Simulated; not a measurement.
# Hg2S: one candidate structure, part 2 of 4

Aim: relax Hg2S from this start, anti-beta-cristobalite type (Fd-3m, No. 227), and see where it ends.

DFT PBE, scalar-relativistic, plane waves, PAW. The steps go on from the part before.

## (3) A loose first relaxation (candidate A)

input.yaml

```yaml
crystal:
  lattice:
    - [0.0, 4.5774093562, 4.5774093562]
    - [4.5774093562, 0.0, 4.5774093562]
    - [4.5774093562, 4.5774093562, 0.0]
  atoms:
    - { symbol: Hg, position: [0.625, 0.625, 0.625] }
    - { symbol: Hg, position: [0.125, 0.625, 0.625] }
    - { symbol: Hg, position: [0.625, 0.625, 0.125] }
    - { symbol: Hg, position: [0.625, 0.125, 0.625] }
    - { symbol: S, position: [0.5, 0.5, 0.5] }
    - { symbol: S, position: [0.75, 0.75, 0.75] }
basis:
  ecutwfc: 420
kpoints:
  mp_grid: { grid: [4, 4, 4] }
hamiltonian:
  xc: pbe
scf:
  occupations: { method: gaussian, width: 0.1 }
  lower_state_search: "off"
output:
  forces: true
  stress: true
  eigenvalues: true
relax:
  adjacent_minimum: "off"
  f_tol: 0.04
  max_steps: 70
  cell: { stress_tol: 0.4 }
```

Launch:

```console
$ dft run input.yaml --threads 1 --pin off --max-ram 2560MiB --backend cpu --events-out ev --progress --plain --runs-dir out
```

What it wrote:

```text
Warning: RAYON_NUM_THREADS=1 ignored (pool sized by the plan → 1); use --threads N
Engine: dft, aarch64-unknown-linux-gnu
Pseudopotentials: kind: paw
Pseudopotential: Hg, paw, valence charge 20, recommended cutoff 420 eV (normal), Hg.paw
Pseudopotential: S, paw, valence charge 6, recommended cutoff 420 eV (normal), S.paw
Functional definition: PBE
  parameter kappa = 0.804
  parameter beta = 0.06672455060314922
  exchange = pbe_x(kappa = kappa, mu = beta*pi^2/3)
  correlation = pbe_c(beta = beta)
Crystal: 6 atoms, lattice volume = 191.818 Å³
Basis set: ecut = 420 eV, 3719 PW (Γ), exchange–correlation on 90×90×90 points (8 copies of the dense FFT grid, shifted against one another)
Bands: 56, of which v1, the nominal top of the filled ones, is band 46 counted from 1 (45 counted from 0)
Symmetry: 48 space group operations
Space group: Fd-3m (ITA 227), of the structure as read, at distance tolerance 5.8e-5 Å
k-points: 8 of 64
Non-local potential: Hg, projectors of the file, l = 0: 3, l = 1: 2, l = 2: 2, l = 3: 1
Non-local potential: S, projectors of the file, l = 0: 2, l = 1: 2, l = 2: 2
PAW form: soft (Blöchl's): semilocal exchange-correlation on the pseudo side does not see the compensation charge
PAW one-centre angular grid: Hg, 590 points (default); XC on 64 Gauss nodes
PAW one-centre angular grid: S, 110 points (default); XC on 64 Gauss nodes
Initial density: superposition of atomic densities (neutral atoms: chi_scale 0, normalization atom), corrected by the library's trained network
Initial wavefunctions: pseudopotential atomic-orbital guess
Functional: x = pbe(κ = 0.804, μ = 0.2195149727645171), c = pbe(β = 0.06672455060314922)
SCF iter   1: F=—  HF=-57036.412767 eV  |F-HF|=—  |Δ(HF+E_count)|=         —  Δρ=5.62e-3  dr2=6.47e-2  ethr=1.77e-3  ⟨swp⟩=7.5  Hψ=1937  notcnv=0  defer=2
preconditioner: auto → LDOS  [metal: Δε(μ)=0.157 eV  Ē_g=12.612 eV  σ=0.100 eV  W_gap=0.50  n_scr=58 (ndim 8)  ℏωp=20.8 eV  f_vac=0.335  D(μ)=4.74/eV (n_scr^D=26)  β→1.0]
SCF iter   2: F=—  HF=-57036.415630 eV  |F-HF|=—  |Δ(HF+E_count)|=   2.86e-3  Δρ=1.28e-3  dr2=6.84e-3  ethr=7.04e-5  ⟨swp⟩=2.0  Hψ=660  notcnv=0  defer=16
SCF iter   3: F=—  HF=-57036.418174 eV  |F-HF|=—  |Δ(HF+E_count)|=   2.54e-3  Δρ=6.59e-4  dr2=6.73e-4  ethr=7.43e-6  ⟨swp⟩=2.0  Hψ=655  notcnv=0  defer=16
SCF iter   4: F=—  HF=-57036.418163 eV  |F-HF|=—  |Δ(HF+E_count)|=   1.12e-5  Δρ=3.40e-4  dr2=1.91e-4  ethr=7.32e-7  ⟨swp⟩=2.0  Hψ=765  notcnv=0  defer=16
SCF iter   5: F=—  HF=-57036.418139 eV  |F-HF|=—  |Δ(HF+E_count)|=   2.47e-5  Δρ=7.69e-5  dr2=1.03e-5  ethr=2.08e-7  ⟨swp⟩=2.5  Hψ=651  notcnv=0  defer=16
SCF iter   6: F=—  HF=-57036.418324 eV  |F-HF|=—  |Δ(HF+E_count)|=   1.85e-4  Δρ=1.57e-5  dr2=6.16e-7  ethr=1.12e-8  ⟨swp⟩=2.0  Hψ=665  notcnv=0  defer=17
SCF iter   7: F=-57036.418325 eV  HF=-57036.418325 eV  |F-HF|=2.98e-8  |Δ(HF+E_count)|=   1.21e-6  Δρ=2.99e-6  dr2=5.02e-8  ethr=1.09e-10  ⟨swp⟩=12.5  Hψ=2167  notcnv=0
SCF 1 converged in 7 iterations: F = -57036.418325 eV  dr2 = 5.02e-8
relax step   1: F+E_penalty+E_count = -57036.41832532 eV  Δ(F+E_penalty+E_count) = +0.000e0 eV  max|allowed force component| = 2.159e-17 eV/Å  Δτ_max = 0.0000 Å  P = +48.994 GPa  Ω = 191.818 Å³  (7 SCF iters, dr2 threshold 1.00e-7 eV, accepted)
Crystal: 6 atoms, lattice volume = 221.261 Å³
Basis set: ecut = 420 eV, 4285 PW (Γ), exchange–correlation on 90×90×90 points (8 copies of the dense FFT grid, shifted against one another)
Initial density: handed on by an earlier stage of this run
Initial wavefunctions: those handed on with the density
iter 1 solved again at ethr=3.81e-4 eV; its pass at ethr=3.10e-3 eV (dr2=3.51e-1 eV) is discarded
SCF iter   1: F=—  HF=-57043.442557 eV  |F-HF|=—  |Δ(HF+E_count)|=         —  Δρ=1.23e-2  dr2=3.59e-1  ethr=3.81e-4  ⟨swp⟩=1.1  Hψ=2181  notcnv=0
preconditioner: auto → LDOS  [insulator: Δε(μ)=0.212 eV  Ē_g=11.845 eV  σ=0.100 eV  W_gap=0.69  n_scr=58 (ndim 8)  ℏωp=19.3 eV  f_vac=0.382  D(μ)=3.10/eV (n_scr^D=14)  ε∞_Penn≈3.7  β→1.0]
SCF iter   2: F=—  HF=-57043.428037 eV  |F-HF|=—  |Δ(HF+E_count)|=   1.45e-2  Δρ=1.23e-2  dr2=3.16e-1  ethr=3.81e-4  ⟨swp⟩=3.0  Hψ=885  notcnv=0
SCF iter   3: F=—  HF=-57043.332103 eV  |F-HF|=—  |Δ(HF+E_count)|=   9.59e-2  Δρ=1.58e-3  dr2=8.39e-3  ethr=3.43e-4  ⟨swp⟩=2.0  Hψ=801  notcnv=0  defer=23
SCF iter   4: F=—  HF=-57043.330887 eV  |F-HF|=—  |Δ(HF+E_count)|=   1.22e-3  Δρ=4.25e-4  dr2=5.74e-4  ethr=9.12e-6  ⟨swp⟩=2.0  Hψ=650  notcnv=0  defer=23
SCF iter   5: F=—  HF=-57043.331197 eV  |F-HF|=—  |Δ(HF+E_count)|=   3.10e-4  Δρ=1.11e-4  dr2=8.27e-5  ethr=6.23e-7  ⟨swp⟩=2.0  Hψ=666  notcnv=0  defer=23
SCF iter   6: F=—  HF=-57043.331219 eV  |F-HF|=—  |Δ(HF+E_count)|=   2.15e-5  Δρ=2.98e-5  dr2=1.21e-6  ethr=8.99e-8  ⟨swp⟩=2.4  Hψ=671  notcnv=0  defer=23
SCF iter   7: F=-57043.331220 eV  HF=-57043.331220 eV  |F-HF|=7.30e-8  |Δ(HF+E_count)|=   9.85e-7  Δρ=3.98e-6  dr2=2.59e-8  ethr=6.52e-10  ⟨swp⟩=10.9  Hψ=1947  notcnv=0
SCF 2 converged in 7 iterations: F = -57043.331220 eV  dr2 = 2.59e-8
relax step   2: F+E_penalty+E_count = -57043.33121996 eV  Δ(F+E_penalty+E_count) = -6.913e0 eV  max|allowed force component| = 1.203e-16 eV/Å  Δτ_max = 0.0000 Å  P = +28.383 GPa  Ω = 221.261 Å³  energy of the carried Pulay correction = -7.861e-3 eV  (7 SCF iters, dr2 threshold 6.00e-7 eV, accepted)
Crystal: 6 atoms, lattice volume = 253.573 Å³
Basis set: ecut = 420 eV, 4957 PW (Γ), exchange–correlation on 90×90×90 points (8 copies of the dense FFT grid, shifted against one another)
iter 1 solved again at ethr=4.20e-4 eV; its pass at ethr=3.10e-3 eV (dr2=3.86e-1 eV) is discarded
SCF iter   1: F=—  HF=-57047.909526 eV  |F-HF|=—  |Δ(HF+E_count)|=         —  Δρ=1.16e-2  dr2=3.92e-1  ethr=4.20e-4  ⟨swp⟩=1.0  Hψ=2173  notcnv=0
preconditioner: auto → LDOS  [metal: Δε(μ)=0.089 eV  Ē_g=11.099 eV  σ=0.100 eV  W_gap=0.43  n_scr=58 (ndim 8)  ℏωp=18.1 eV  f_vac=0.413  D(μ)=7.50/eV (n_scr^D=58)  β→1.0]
SCF iter   2: F=—  HF=-57047.839214 eV  |F-HF|=—  |Δ(HF+E_count)|=   7.03e-2  Δρ=8.74e-3  dr2=1.54e-1  ethr=4.20e-4  ⟨swp⟩=3.0  Hψ=876  notcnv=0
SCF iter   3: F=—  HF=-57047.800304 eV  |F-HF|=—  |Δ(HF+E_count)|=   3.89e-2  Δρ=1.82e-3  dr2=1.88e-2  ethr=1.68e-4  ⟨swp⟩=2.0  Hψ=892  notcnv=0  defer=17
SCF iter   4: F=—  HF=-57047.797433 eV  |F-HF|=—  |Δ(HF+E_count)|=   2.87e-3  Δρ=4.51e-4  dr2=2.75e-3  ethr=2.04e-5  ⟨swp⟩=2.0  Hψ=607  notcnv=0  defer=17
SCF iter   5: F=—  HF=-57047.797688 eV  |F-HF|=—  |Δ(HF+E_count)|=   2.55e-4  Δρ=1.66e-4  dr2=1.49e-4  ethr=2.99e-6  ⟨swp⟩=2.0  Hψ=499  notcnv=0  defer=17
SCF iter   6: F=—  HF=-57047.797920 eV  |F-HF|=—  |Δ(HF+E_count)|=   2.32e-4  Δρ=4.93e-5  dr2=1.48e-5  ethr=1.62e-7  ⟨swp⟩=2.2  Hψ=561  notcnv=0  defer=17
SCF iter   7: F=-57047.797927 eV  HF=-57047.797927 eV  |F-HF|=2.14e-7  |Δ(HF+E_count)|=   6.63e-6  Δρ=9.29e-6  dr2=3.00e-7  ethr=6.52e-10  ⟨swp⟩=9.1  Hψ=2224  notcnv=0
SCF 3 converged in 7 iterations: F = -57047.797927 eV  dr2 = 3.00e-7
relax step   3: F+E_penalty+E_count = -57047.79792701 eV  Δ(F+E_penalty+E_count) = -4.467e0 eV  max|allowed force component| = 4.086e-17 eV/Å  Δτ_max = 0.0000 Å  P = +18.029 GPa  Ω = 253.573 Å³  energy of the carried Pulay correction = -1.530e-2 eV  (7 SCF iters, dr2 threshold 6.00e-7 eV, accepted)
[... from here on, the SCF cycles and remarks between the steps are left out ...]
relax step   4: F+E_penalty+E_count = -57050.98512404 eV  Δ(F+E_penalty+E_count) = -3.187e0 eV  max|allowed force component| = 9.483e-17 eV/Å  Δτ_max = 0.0000 Å  P = +10.367 GPa  Ω = 289.833 Å³  energy of the carried Pulay correction = -2.249e-2 eV  (7 SCF iters, dr2 threshold 6.00e-7 eV, accepted)
relax step   5: F+E_penalty+E_count = -57052.61294099 eV  Δ(F+E_penalty+E_count) = -1.628e0 eV  max|allowed force component| = 7.941e-17 eV/Å  Δτ_max = 0.0000 Å  P = +3.462 GPa  Ω = 328.364 Å³  energy of the carried Pulay correction = -2.906e-2 eV  (7 SCF iters, dr2 threshold 6.00e-7 eV, accepted)
relax step   6: F+E_penalty+E_count = -57052.81270481 eV  Δ(F+E_penalty+E_count) = -1.998e-1 eV  max|allowed force component| = 8.597e-17 eV/Å  Δτ_max = 0.0000 Å  P = -0.747 GPa  Ω = 351.771 Å³  energy of the carried Pulay correction = -3.262e-2 eV  (6 SCF iters, dr2 threshold 6.00e-7 eV, accepted)
relax step   7: F+E_penalty+E_count = -57052.82258817 eV  Δ(F+E_penalty+E_count) = -9.883e-3 eV  max|allowed force component| = 1.183e-16 eV/Å  Δτ_max = 0.0000 Å  P = +0.071 GPa  Ω = 347.379 Å³  energy of the carried Pulay correction = -3.198e-2 eV  (5 SCF iters, dr2 threshold 6.00e-7 eV, accepted)
relax step   8: F+E_penalty+E_count = -57054.10520976 eV  Δ(F+E_penalty+E_count) = -1.283e0 eV  max|allowed force component| = 1.056e-16 eV/Å  Δτ_max = 0.0000 Å  P = +5.504 GPa  Ω = 347.379 Å³  stress off target by 5.50e0 GPa  SCF on the basis re-selected at this cell (its energy is not comparable with the rows above)  (7 SCF iters)
relax step   9: F+E_penalty+E_count = -57054.88048960 eV  Δ(F+E_penalty+E_count) = -7.753e-1 eV  max|allowed force component| = 8.095e-17 eV/Å  Δτ_max = 0.0000 Å  P = +3.647 GPa  Ω = 374.937 Å³  energy of the carried Pulay correction = -3.081e-3 eV  (6 SCF iters, dr2 threshold 6.00e-7 eV, accepted)
relax step  10: F+E_penalty+E_count = -57055.60048448 eV  Δ(F+E_penalty+E_count) = -7.200e-1 eV  max|allowed force component| = 5.378e-17 eV/Å  Δτ_max = 0.0000 Å  P = +1.616 GPa  Ω = 420.525 Å³  energy of the carried Pulay correction = -9.193e-3 eV  (7 SCF iters, dr2 threshold 6.00e-7 eV, accepted)
relax step  11: F+E_penalty+E_count = -57055.84564460 eV  Δ(F+E_penalty+E_count) = -2.452e-1 eV  max|allowed force component| = 2.236e-17 eV/Å  Δτ_max = 0.0000 Å  P = +0.250 GPa  Ω = 465.465 Å³  energy of the carried Pulay correction = -1.639e-2 eV  (6 SCF iters, dr2 threshold 6.00e-7 eV, accepted)
Basis set: ecut = 420 eV, 9185 PW (Γ), exchange–correlation on 120×120×120 points (8 copies of the dense FFT grid, shifted against one another)
iter 1 solved again at ethr=5.89e-7 eV; its pass at ethr=3.10e-3 eV (dr2=5.42e-4 eV) is discarded
SCF iter   1: F=—  HF=-57055.791702 eV  |F-HF|=—  |Δ(HF+E_count)|=         —  Δρ=8.19e-4  dr2=3.52e-4  ethr=5.89e-7  ⟨swp⟩=3.0  Hψ=2898  notcnv=0
preconditioner: auto → LDOS  [metal: Δε(μ)=0.072 eV  Ē_g=8.687 eV  σ=0.100 eV  W_gap=0.37  n_scr=64 (ndim 8)  ℏωp=13.3 eV  f_vac=0.567  D(μ)=6.06/eV (n_scr^D=26)  β→1.0]
SCF iter   2: F=—  HF=-57055.870549 eV  |F-HF|=—  |Δ(HF+E_count)|=   7.88e-2  Δρ=1.31e-4  dr2=1.47e-4  ethr=3.83e-7  ⟨swp⟩=3.0  Hψ=928  notcnv=0
SCF iter   3: F=—  HF=-57055.870376 eV  |F-HF|=—  |Δ(HF+E_count)|=   1.73e-4  Δρ=6.16e-5  dr2=3.30e-5  ethr=1.60e-7  ⟨swp⟩=3.0  Hψ=805  notcnv=0
SCF iter   4: F=—  HF=-57055.870477 eV  |F-HF|=—  |Δ(HF+E_count)|=   1.01e-4  Δρ=3.66e-5  dr2=7.40e-6  ethr=3.59e-8  ⟨swp⟩=2.2  Hψ=644  notcnv=0
SCF iter   5: F=—  HF=-57055.870756 eV  |F-HF|=—  |Δ(HF+E_count)|=   2.79e-4  Δρ=3.95e-6  dr2=6.77e-8  ethr=8.05e-9  ⟨swp⟩=2.0  Hψ=773  notcnv=0
SCF iter   6: F=—  HF=-57055.870756 eV  |F-HF|=—  |Δ(HF+E_count)|=   1.04e-8  Δρ=8.79e-7  dr2=1.14e-8  ethr=7.35e-11  ⟨swp⟩=2.0  Hψ=696  notcnv=0
SCF iter   7: F=-57055.870756 eV  HF=-57055.870756 eV  |F-HF|=9.31e-10  |Δ(HF+E_count)|=   4.59e-9  Δρ=2.95e-7  dr2=1.41e-9  ethr=4.17e-12  ⟨swp⟩=6.5  Hψ=1749  notcnv=0
SCF 12 converged in 7 iterations: F = -57055.870756 eV  dr2 = 1.41e-9
relax step  12: F+E_penalty+E_count = -57055.87075602 eV  Δ(F+E_penalty+E_count) = -2.511e-2 eV  max|allowed force component| = 2.910e-17 eV/Å  Δτ_max = 0.0000 Å  P = +0.366 GPa  Ω = 465.465 Å³  stress off target by 3.66e-1 GPa  SCF on the basis re-selected at this cell (its energy is not comparable with the rows above)  (7 SCF iters)
basis re-selected at this cell: Δ(F+E_penalty+E_count) = -2.511e-2 eV, ΔP = +0.116 GPa vs the last step (what re-selecting the basis moved, of the pressure what is left beyond the Pulay correction that the steps carried, after the strain that the cell walked since its last selection, with what the two solves' SCF thresholds leave and, on support functions, any second-order correction that the steps lacked; it is no measure of the basis error at this ecutwfc). The dense FFT grid was sized anew with the basis: this SCF ran on 60×60×60 points, the steps before it on 54×54×54, so part of this shift can come from that change (see relax.cell in the input reference). This SCF's stress stands 3.66e-1 GPa from its target on what of the cell is left free (relax.cell.stress_tol is 4.00e-1 GPa) and its largest allowed force component is 2.91e-17 eV/Å (relax.f_tol is 4.00e-2 eV/Å): within both
SCF converged after 7 iterations
Free energy (F): -57055.870756 eV
Harris-Foulkes:  -57055.870756 eV  (|F-HF|=9.31e-10)
Internal energy: -57055.840154 eV  (E = F + TS)
E sigma→0 (E₀):  -57055.855455 eV
Entropy (-TS):   -0.030602 eV (-5.100 meV/atom)
Fermi energy:    1.372072 eV
--- Per-component energies (eV) ---
  E_band       = -2718.210901
  E_kinetic    = 2624.839813
  E_local      = -21924.188417  (includes V_loc(G=0)·N_el)
  E_nonlocal   = 350.954522
  E_hartree    = 9615.520838
  E_xc         = -1070.468723
  E_vxc        = -1215.764377  (∫ρ·V_xc dr)
  E_paw        = -40982.300864  (= ΣΔE_a)
  E_vpaw       = -1785.093930  (= ΣTr[D̂ρ^β])
  E_aug_tail   = 0.003708  (compensation charges beyond the density's cutoff)
  E_ewald      = -5670.201031
  E_smearing   = -0.030602  (= −TS)
  E_closure    = 0.000000  (closes the sum)
  Σ components = -57055.870756   (vs F -57055.870756, Δ=0.00e0)
--- Forces (eV/Å), atoms counted from 1 ---
  atom   1  Hg     0.00000000     0.00000000     0.00000000
  atom   2  Hg     0.00000000    -0.00000000     0.00000000
  atom   3  Hg     0.00000000    -0.00000000     0.00000000
  atom   4  Hg     0.00000000    -0.00000000    -0.00000000
  atom   5  S      0.00000000     0.00000000     0.00000000
  atom   6  S     -0.00000000    -0.00000000    -0.00000000
  max |Σ_I F_I| component: 2.54e-17 eV/Å
--- Stress (GPa, compression-positive) ---
        0.365612       0.000000       0.000000
        0.000000       0.365612       0.000000
        0.000000       0.000000       0.365612
  P = ⅓ Tr σ = 0.3656 GPa (3.656 kbar)
--- Band table (eV; the first three rows and the last of 8) ---
  k-point 0: bands = ["-113.7916", "-113.7916", "-113.7916", "-113.7916", "-62.2497", "-62.2495", "-62.2495", "-62.2495", "-62.2423", "-62.2423", "-62.2423", "-62.2423", "-62.2423", "-62.2422", "-62.2422", "-62.2422", "-12.4335", "-11.9616", "-6.4757", "-6.4757", "-6.4757", "-5.7643", "-5.7643", "-5.7260", "-5.7260", "-5.7260", "-5.6389", "-5.6389", "-5.6389", "-5.6056", "-5.6056", "-5.6056", "-5.6006", "-5.6006", "-5.5539", "-5.5539", "-5.5539", "-5.2199", "-3.4039", "-3.4039", "-3.4039", "-2.5572", "-2.5572", "-2.5572", "-1.5120", "1.8087", "1.8087", "1.8087", "2.9475", "2.9475", "3.4697", "3.4697", "3.4697", "4.6445", "5.3333", "5.9287"]
  k-point 1: bands = ["-113.7916", "-113.7916", "-113.7916", "-113.7916", "-62.2497", "-62.2495", "-62.2495", "-62.2495", "-62.2423", "-62.2423", "-62.2423", "-62.2423", "-62.2423", "-62.2422", "-62.2422", "-62.2422", "-12.3897", "-12.0178", "-6.4534", "-6.4534", "-6.3232", "-5.7657", "-5.7591", "-5.7591", "-5.7292", "-5.7292", "-5.6391", "-5.6357", "-5.6357", "-5.6203", "-5.6203", "-5.6056", "-5.6021", "-5.6021", "-5.5814", "-5.5814", "-5.5539", "-5.3018", "-3.4915", "-3.4486", "-3.4486", "-2.7848", "-2.4593", "-2.4593", "-0.9517", "1.3620", "1.7117", "1.7117", "3.0148", "3.0148", "3.1938", "3.5998", "3.5998", "5.1894", "5.2764", "5.2764"]
  k-point 2: bands = ["-113.7916", "-113.7916", "-113.7916", "-113.7916", "-62.2497", "-62.2495", "-62.2495", "-62.2495", "-62.2423", "-62.2423", "-62.2423", "-62.2423", "-62.2423", "-62.2422", "-62.2422", "-62.2422", "-12.3272", "-12.0927", "-6.4292", "-6.4292", "-6.0311", "-5.9361", "-5.7443", "-5.7443", "-5.7431", "-5.7431", "-5.6543", "-5.6543", "-5.6395", "-5.6160", "-5.6160", "-5.6106", "-5.6106", "-5.6057", "-5.5996", "-5.5996", "-5.5539", "-5.3970", "-3.5831", "-3.4854", "-3.4854", "-2.9021", "-2.3682", "-2.3682", "-0.2987", "0.7537", "1.6254", "1.6254", "3.0164", "3.0264", "3.0264", "3.9470", "3.9470", "4.6076", "4.6076", "5.3193"]
  k-point 7: bands = ["-113.7916", "-113.7916", "-113.7916", "-113.7916", "-62.2496", "-62.2496", "-62.2495", "-62.2495", "-62.2423", "-62.2423", "-62.2423", "-62.2423", "-62.2422", "-62.2422", "-62.2422", "-62.2422", "-12.2140", "-12.2140", "-6.3832", "-6.3832", "-5.9044", "-5.9044", "-5.8458", "-5.8458", "-5.6790", "-5.6790", "-5.6522", "-5.6522", "-5.6265", "-5.6265", "-5.6155", "-5.6155", "-5.6104", "-5.6104", "-5.6016", "-5.6016", "-5.5612", "-5.5612", "-3.5774", "-3.5774", "-3.3104", "-3.3104", "-2.1877", "-2.1877", "0.2956", "0.2956", "1.4331", "1.4331", "3.0053", "3.0053", "3.5022", "3.5022", "4.2806", "4.2806", "4.8639", "4.8639"]
--- Relaxed structure (10 steps of the walk, 10 accepted, 2 SCFs on fresh bases) ---
  F+E_penalty+E_count = -57055.87075602 eV   max|allowed force component| = 2.910e-17 eV/Å   (the final SCF, on the basis selected at the relaxed cell)
  cell:  # Å, volume = 465.4649 Å³
    - [5.1463253484142323e-33, 6.151093221862807, 6.151093221862807]
    - [6.151093221862807, 3.821529429482005e-33, 6.151093221862807]
    - [6.151093221862807, 6.151093221862807, 8.662132455922504e-34]
  atoms:
    - { symbol: Hg, position: [0.625, 0.625, 0.625] }
    - { symbol: Hg, position: [0.125, 0.625, 0.625] }
    - { symbol: Hg, position: [0.625, 0.625, 0.125] }
    - { symbol: Hg, position: [0.625, 0.125, 0.625] }
    - { symbol: S, position: [0.5, 0.5, 0.5] }
    - { symbol: S, position: [0.75, 0.75, 0.75] }
```

It took 80 s on 1 thread of Arm Neoverse V2, shared host; peak memory 0.66 GiB.

Step by step:

| step | energy from step 1 (eV/cell) | largest force component (eV/Å) | pressure (GPa) | volume (Å³) |
| --- | --- | --- | --- | --- |
| 1 | 0.0000 | 0.0000 | 48.99 | 191.82 |
| 2 | -6.9129 | 0.0000 | 28.38 | 221.26 |
| 3 | -11.3796 | 0.0000 | 18.03 | 253.57 |
| 4 | -14.5668 | 0.0000 | 10.37 | 289.83 |
| 5 | -16.1946 | 0.0000 | 3.46 | 328.36 |
| 6 | -16.3944 | 0.0000 | -0.75 | 351.77 |
| 7 | -16.4043 | 0.0000 | 0.07 | 347.38 |
| 8 | -17.6869 | 0.0000 | 5.50 | 347.38 |
| 9 | -18.4622 | 0.0000 | 3.65 | 374.94 |
| 10 | -19.1822 | 0.0000 | 1.62 | 420.53 |
| 11 | -19.4273 | 0.0000 | 0.25 | 465.46 |
| 12 | -19.4524 | 0.0000 | 0.37 | 465.46 |

Step 1 is the start. Steps 8, 12 each repeat the geometry before them on a plane-wave basis chosen anew, so the energy can jump there without any move.

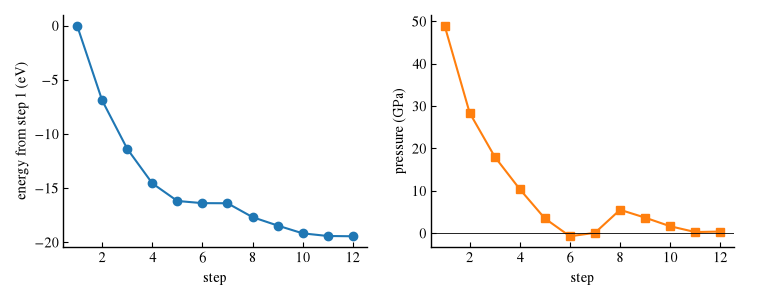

Energy and pressure along the relaxation.

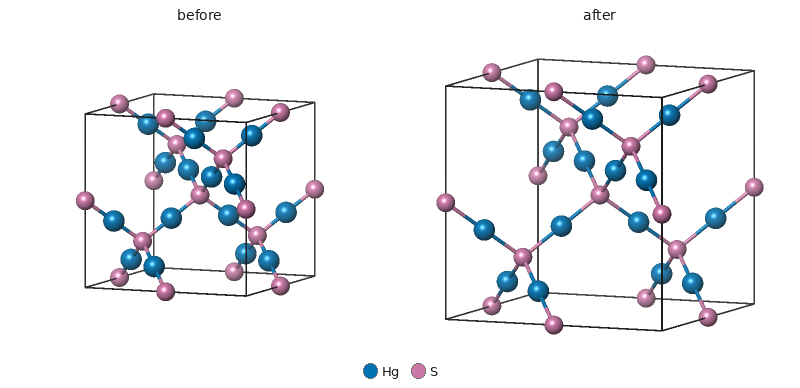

The structure before (left) and after (right) the relaxation, drawn at the same scale.

Lengths and angles in the start's conventional setting:

|  | before | after | change |
| --- | --- | --- | --- |
| a (Å) | 9.155 | 12.302 | +34.4 % |
| b (Å) | 9.155 | 12.302 | +34.4 % |
| c (Å) | 9.155 | 12.302 | +34.4 % |
| volume (Å³/atom) | 31.97 | 77.58 | +142.7 % |
| shortest distance (Å) | 1.982 | 2.664 | +34.4 % |
| space group (0.01 Å) | Fd-3m | Fd-3m | same |

Forces and stress were held to the start's 48 operations: a distortion of lower symmetry was not tested.

(Part 2 of 4 ends here.)
